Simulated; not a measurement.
CuSi16 (charge +1): geometry relaxation (part 3 of 3)

CuSi16 (defect cell, 17 atoms in the cell, total charge +1); DFT PBE, scalar-relativistic, plane waves, PAW, PAW set soft_1, no spin polarisation; cutoff 420 eV, 2×2×2 k-mesh, Gaussian smearing of 0.02 eV. It belongs to a series of runs on one base structure; here: end point A relaxed.

Geometry of the input (Å; fractional positions):
```
0.0000  5.4300  5.4300
5.4300  0.0000  5.4300
5.4300  5.4300  0.0000
Si 0.0000  0.0000  0.0000
Si 0.1250  0.1250  0.1250
Si -0.0000  0.0000  0.5000
Si 0.1250  0.1250  0.6250
Si -0.0000  0.5000  0.0000
Si 0.1250  0.6250  0.1250
Si -0.0000  0.5000  0.5000
Si 0.1250  0.6250  0.6250
Si 0.5000  -0.0000  0.0000
Si 0.6250  0.1250  0.1250
Si 0.5000  0.0000  0.5000
Si 0.6250  0.1250  0.6250
Si 0.5000  0.5000  0.0000
Si 0.6250  0.6250  0.1250
Si 0.5000  0.5000  0.5000
Si 0.6250  0.6250  0.6250
Cu 0.0649  0.8187  0.3089
```

**Trajectory as extended XYZ, continued**
```
17
Lattice="0.0000 5.4300 5.4300 5.4300 0.0000 5.4300 5.4300 5.4300 0.0000" Properties=species:S:1:pos:R:3:forces:R:3 step=11 energy=-16802.51231
Si   -0.0555   -0.0684    0.0523    0.0234   0.0087   0.0343
Si    1.4330    1.3125    1.4414    0.0227  -0.0252  -0.0050
Si    2.7989    2.7623    0.0741    0.0155   0.0141   0.0697
Si    3.9422    4.2228    1.4961    0.0361   0.0421  -0.0459
Si    2.8503   -0.1539    2.5812   -0.0373  -0.0383   0.0452
Si    3.9893    1.3086    4.0045   -0.0052  -0.0167  -0.0725
Si    5.3581    2.7569    2.6386   -0.0268   0.0283  -0.0044
Si    6.8464    4.1406    4.0251   -0.0206  -0.0192  -0.0378
Si    0.0426    2.6607    2.7271   -0.0103   0.0348   0.0022
Si    1.3095    4.0507    4.1249   -0.0129  -0.0009  -0.0282
Si    2.5830    5.5503    2.8483   -0.0148  -0.0231   0.0283
Si    4.0808    6.8395    4.1168   -0.0060  -0.0270  -0.0413
Si    2.7069    2.6627    5.3895    0.0050   0.0284   0.0453
Si    4.2079    3.9496    6.6562    0.0181   0.0238  -0.0266
Si    5.4799    5.4517    5.3803    0.0102   0.0005   0.0309
Si    6.7468    6.8403    6.7796    0.0065  -0.0330   0.0013
Cu    6.1027    2.0428    4.7616   -0.0033   0.0028   0.0044
17
Lattice="0.0000 5.4300 5.4300 5.4300 0.0000 5.4300 5.4300 5.4300 0.0000" Properties=species:S:1:pos:R:3:forces:R:3 step=13 energy=-16802.51460
Si   -0.0527   -0.0656    0.0500    0.0208   0.0047   0.0263
Si    1.4379    1.3128    1.4425    0.0081  -0.0293  -0.0013
Si    2.8011    2.7624    0.0805    0.0090   0.0143   0.0396
Si    3.9454    4.2308    1.4942    0.0273   0.0230  -0.0360
Si    2.8473   -0.1614    2.5834   -0.0275  -0.0208   0.0323
Si    3.9874    1.3086    3.9987   -0.0010  -0.0157  -0.0432
Si    5.3531    2.7565    2.6370   -0.0119   0.0318  -0.0048
Si    6.8441    4.1371    4.0272   -0.0196  -0.0122  -0.0294
Si    0.0401    2.6600    2.7237   -0.0039   0.0305   0.0014
Si    1.3077    4.0450    4.1255   -0.0069   0.0021  -0.0182
Si    2.5797    5.5463    2.8521   -0.0078  -0.0103   0.0163
Si    4.0779    6.8405    4.1142    0.0012  -0.0224  -0.0198
Si    2.7098    2.6619    5.3925    0.0003   0.0233   0.0236
Si    4.2111    3.9539    6.6525    0.0102   0.0102  -0.0151
Si    5.4819    5.4571    5.3791    0.0046  -0.0048   0.0220
Si    6.7490    6.8407    6.7828    0.0005  -0.0274   0.0000
Cu    6.1022    2.0433    4.7620   -0.0034   0.0029   0.0064
17
Lattice="0.0000 5.4300 5.4300 5.4300 0.0000 5.4300 5.4300 5.4300 0.0000" Properties=species:S:1:pos:R:3:forces:R:3 step=16 energy=-16802.51597
Si   -0.0421   -0.0635    0.0450    0.0015  -0.0017   0.0015
Si    1.4413    1.3106    1.4456    0.0016  -0.0031  -0.0028
Si    2.8014    2.7615    0.0862    0.0005  -0.0011   0.0004
Si    3.9508    4.2411    1.4835   -0.0006  -0.0004  -0.0006
Si    2.8410   -0.1699    2.5909    0.0011   0.0001   0.0012
Si    3.9877    1.3089    3.9914    0.0019   0.0003  -0.0016
Si    5.3474    2.7608    2.6326    0.0009   0.0007  -0.0006
Si    6.8348    4.1340    4.0296    0.0003  -0.0016  -0.0042
Si    0.0385    2.6609    2.7221   -0.0011  -0.0006   0.0000
Si    1.3123    4.0407    4.1216    0.0006   0.0008  -0.0003
Si    2.5822    5.5443    2.8518   -0.0010  -0.0001   0.0005
Si    4.0777    6.8401    4.1145    0.0005   0.0012  -0.0001
Si    2.7119    2.6599    5.3945   -0.0007   0.0000   0.0008
Si    4.2094    3.9554    6.6537    0.0010  -0.0006  -0.0010
Si    5.4799    5.4586    5.3841   -0.0009  -0.0009   0.0000
Si    6.7495    6.8402    6.7861    0.0010   0.0005  -0.0002
Cu    6.0990    2.0462    4.7643   -0.0068   0.0065   0.0071
17
Lattice="0.0000 5.4300 5.4300 5.4300 0.0000 5.4300 5.4300 5.4300 0.0000" Properties=species:S:1:pos:R:3:forces:R:3 step=18 energy=-16802.51627
Si   -0.0396   -0.0639    0.0442   -0.0037  -0.0037  -0.0022
Si    1.4419    1.3086    1.4461    0.0046   0.0021  -0.0062
Si    2.8006    2.7604    0.0856    0.0015  -0.0007   0.0008
Si    3.9514    4.2406    1.4809    0.0002  -0.0003   0.0013
Si    2.8430   -0.1709    2.5910    0.0012  -0.0007  -0.0013
Si    3.9882    1.3091    3.9911    0.0061  -0.0004  -0.0010
Si    5.3477    2.7616    2.6323   -0.0027  -0.0042  -0.0022
Si    6.8346    4.1341    4.0279    0.0079  -0.0060  -0.0020
Si    0.0391    2.6599    2.7221   -0.0033  -0.0012   0.0002
Si    1.3139    4.0402    4.1202    0.0013   0.0000  -0.0008
Si    2.5834    5.5437    2.8501    0.0002  -0.0026  -0.0005
Si    4.0779    6.8395    4.1144    0.0000   0.0035   0.0001
Si    2.7119    2.6596    5.3945   -0.0001   0.0000   0.0031
Si    4.2105    3.9540    6.6533    0.0006  -0.0009  -0.0009
Si    5.4801    5.4578    5.3837   -0.0013  -0.0014  -0.0001
Si    6.7491    6.8398    6.7859    0.0004   0.0036  -0.0008
Cu    6.0891    2.0558    4.7743   -0.0131   0.0128   0.0125
17
Lattice="0.0000 5.4300 5.4300 5.4300 0.0000 5.4300 5.4300 5.4300 0.0000" Properties=species:S:1:pos:R:3:forces:R:3 step=20 energy=-16802.52268
Si   -0.0337   -0.0680    0.0384   -0.0044   0.0251  -0.0018
Si    1.4454    1.3032    1.4435    0.0086  -0.0287   0.0007
Si    2.8019    2.7579    0.0852   -0.0263   0.0140  -0.0103
Si    3.9574    4.2377    1.4756    0.0119  -0.0007  -0.0121
Si    2.8524   -0.1746    2.5838   -0.0005   0.0001  -0.0018
Si    3.9903    1.3059    3.9892    0.0041  -0.0331  -0.0056
Si    5.3490    2.7585    2.6310    0.0066   0.0104   0.0219
Si    6.8453    4.1272    4.0164    0.0159   0.0008  -0.0076
Si    0.0391    2.6568    2.7201    0.0092   0.0021   0.0134
Si    1.3190    4.0367    4.1139    0.0050   0.0063  -0.0091
Si    2.5889    5.5389    2.8439    0.0094   0.0037  -0.0044
Si    4.0799    6.8370    4.1152    0.0078  -0.0249  -0.0102
Si    2.7126    2.6583    5.3950   -0.0098   0.0012  -0.0061
Si    4.2175    3.9483    6.6466    0.0016   0.0086  -0.0042
Si    5.4870    5.4497    5.3754    0.0003   0.0001   0.0042
Si    6.7482    6.8364    6.7828    0.0044  -0.0227  -0.0104
Cu    6.0227    2.1199    4.8415   -0.0438   0.0376   0.0433
17
Lattice="0.0000 5.4300 5.4300 5.4300 0.0000 5.4300 5.4300 5.4300 0.0000" Properties=species:S:1:pos:R:3:forces:R:3 step=22 energy=-16802.54710
Si   -0.0100   -0.0563    0.0260   -0.0187   0.0309  -0.0100
Si    1.4501    1.2820    1.4498    0.0235   0.0393  -0.1001
Si    2.7822    2.7466    0.0655   -0.0239  -0.0322  -0.0080
Si    3.9836    4.2120    1.4321   -0.0315  -0.0346   0.0224
Si    2.8660   -0.1917    2.5793    0.0196   0.0194   0.0234
Si    3.9926    1.2934    3.9817    0.0773   0.0186  -0.0190
Si    5.3648    2.7607    2.6418    0.0087  -0.0614   0.0294
Si    6.8421    4.1336    4.0068    0.0402  -0.0700  -0.0172
Si    0.0558    2.6530    2.7341    0.0176  -0.0461   0.0280
Si    1.3436    4.0565    4.0925   -0.0169   0.0321  -0.0048
Si    2.6303    5.5212    2.8017    0.0173  -0.0061   0.0005
Si    4.0830    6.8196    4.1096   -0.0508   0.0491  -0.0135
Si    2.7029    2.6531    5.3816   -0.0115  -0.0338  -0.0049
Si    4.2232    3.9231    6.6428   -0.0188  -0.0014  -0.0105
Si    5.4837    5.4407    5.3823    0.0064   0.0350  -0.0039
Si    6.7518    6.8231    6.7815    0.0046   0.0385   0.0276
Cu    5.8771    2.2591    4.9885   -0.0434   0.0229   0.0607
17
Lattice="0.0000 5.4300 5.4300 5.4300 0.0000 5.4300 5.4300 5.4300 0.0000" Properties=species:S:1:pos:R:3:forces:R:3 step=24 energy=-16802.55463 accepted=F
Si    0.0072   -0.0445    0.0291   -0.0328  -0.0305  -0.0264
Si    1.4552    1.2619    1.4361    0.0403  -0.0598   0.1791
Si    2.7630    2.7054    0.0385    0.0378   0.0641  -0.0366
Si    4.0082    4.1455    1.3888    0.0162  -0.0550   0.0776
Si    2.8815   -0.1762    2.6235   -0.0655   0.1037  -0.0710
Si    4.0174    1.3095    3.9944   -0.0645  -0.0015   0.0841
Si    5.4025    2.7375    2.6683   -0.0462   0.0720  -0.1754
Si    6.8371    4.1198    4.0009   -0.0129   0.0224   0.0788
Si    0.0632    2.6520    2.7338    0.0074   0.0226  -0.2056
Si    1.3432    4.0780    4.0636    0.0027  -0.0245   0.0751
Si    2.6695    5.4756    2.7498   -0.0059   0.0539  -0.0487
Si    4.0702    6.8057    4.0650   -0.0115  -0.0372   0.0754
Si    2.6884    2.6700    5.3782    0.0639   0.0182  -0.0765
Si    4.1972    3.9550    6.6490    0.1121  -0.1499  -0.0162
Si    5.4802    5.4568    5.3750   -0.0133  -0.0193  -0.0554
Si    6.7694    6.8095    6.7746   -0.0017  -0.0246   0.0861
Cu    5.7693    2.3683    5.1291   -0.0259   0.0455   0.0554
17
Lattice="0.0000 5.4300 5.4300 5.4300 0.0000 5.4300 5.4300 5.4300 0.0000" Properties=species:S:1:pos:R:3:forces:R:3 step=26 energy=-16802.56258
Si   -0.0016   -0.0484    0.0369    0.0025   0.0060  -0.0014
Si    1.4656    1.2512    1.4389   -0.0027  -0.0085   0.0209
Si    2.7645    2.7154    0.0386   -0.0024   0.0014  -0.0117
Si    3.9956    4.1506    1.4041    0.0065  -0.0068   0.0068
Si    2.8935   -0.1803    2.6141   -0.0105   0.0121  -0.0105
Si    4.0193    1.3056    3.9963   -0.0083   0.0045   0.0137
Si    5.3976    2.7454    2.6613    0.0013   0.0110  -0.0135
Si    6.8406    4.1230    3.9979   -0.0102  -0.0029   0.0076
Si    0.0702    2.6463    2.7162    0.0017  -0.0054  -0.0116
Si    1.3332    4.0743    4.0695    0.0046  -0.0092   0.0056
Si    2.6592    5.4854    2.7626   -0.0039   0.0121  -0.0064
Si    4.0720    6.8122    4.0684    0.0065  -0.0024   0.0091
Si    2.6890    2.6651    5.3696   -0.0018  -0.0062  -0.0105
Si    4.2084    3.9402    6.6346    0.0133  -0.0182  -0.0064
Si    5.4833    5.4574    5.3679   -0.0006   0.0055  -0.0062
Si    6.7662    6.8105    6.7782   -0.0009   0.0003   0.0080
Cu    5.7661    2.3759    5.1426    0.0047   0.0067   0.0066
```

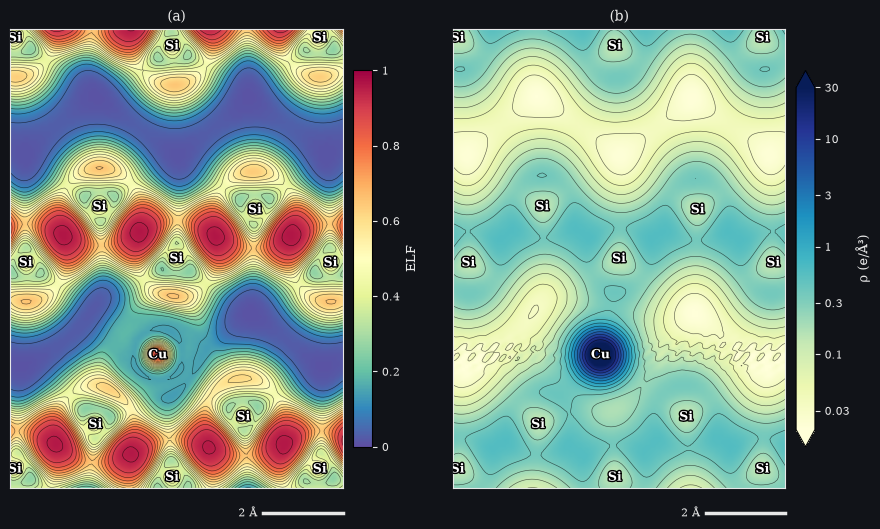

Figure 1. (a) ELF; (b) valence pseudo-density on the (011̄) plane of the calculation cell. Atoms in the plane: Si and Cu. Cu–Si (2.35 Å): ρ is about 0.41 e/Å³ halfway; the ELF is about 0.40 at the midpoint. Cu–Si (2.47 Å): the density is about 0.36 e/Å³ at the midpoint; the ELF is about 0.45 at the midpoint. Cu–Si (2.66 Å): ρ is about 0.23 e/Å³ halfway; the ELF is about 0.30 at the midpoint. The density dies away to nearly zero in the voids. The strong features right at Cu lie inside the PAW spheres (semicore, d or f shells) and say nothing about bonding. The fields are those of the smooth PAW valence density.

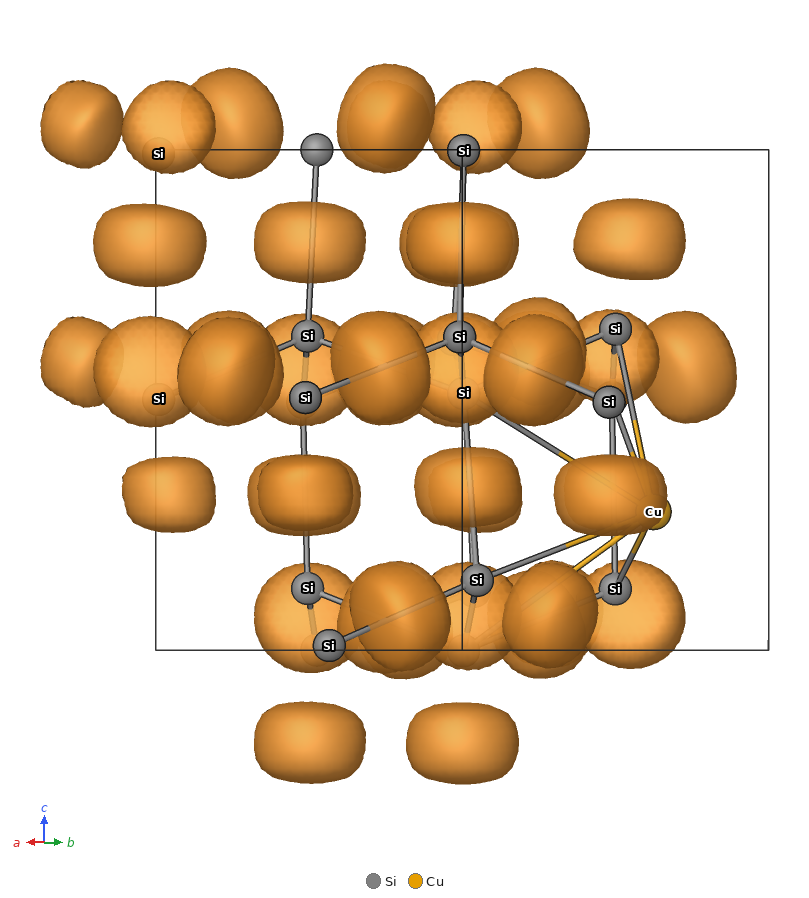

Figure 2. Isosurface of the electron localisation function at 0.8 (orange), seen along [110]. Only the valence region is drawn (cores and ρ < 0.01 e/Å³ removed). Sticks mark near contacts. The outline is the calculation cell. Profiles from the grid: Si–Si (2.32 Å): the ELF peaks at about 0.95 between the atoms, which marks a shared electron pair. Cu–Si (2.35 Å): the ELF is about 0.40 at the midpoint.

**Summary**

- outcome: converged
- electrons treated: 82
- free energy: −16802.5626 eV
- Fermi energy: 7.121 eV
- final volume: 320.21 Å³
- largest force (length of the vector) at the end: 0.023 eV/Å
- hardware: 1 thread of Arm Neoverse V1, 24 GiB of memory available, shared host
- wall time: 3.5 min
- peak memory: 0.57 GiB

**Notes**

The cell is charged and computed with a neutralising background, so its energy and pressure depend on the cell and aren't those of a real crystal. The k-point mesh may be coarse for a cell of this size, so the results may not be converged.
